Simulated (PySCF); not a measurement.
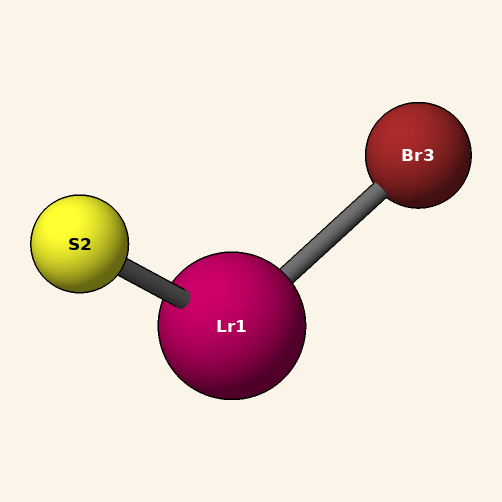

The questions are on Mulliken charges. Charge 0, singlet. The computed structure is the end point of a PBE0/RSC97/def2-TZVP with core potentials optimisation. Method: RKS-based PBE0, Lr Stuttgart RSC 1997 with ECP60, S def2-TZVP, Br def2-TZVP; scalar-relativistic core potentials; density fitting (PySCF 2.14.0).

List the Mulliken charges.

```json
{"atom": "Lr1", "value (e)": "0.99"}
{"atom": "S2", "value (e)": "−0.55"}
{"atom": "Br3", "value (e)": "−0.45"}
```

Mulliken values depend strongly on the basis set and can even reverse the polarity of a bond. The search tried a few shapes and spins; others may lie lower.

Time and hardware: the PySCF run behind this (3 atoms in its input) took 2.7 min of wall time on 8 threads (processor not recorded).
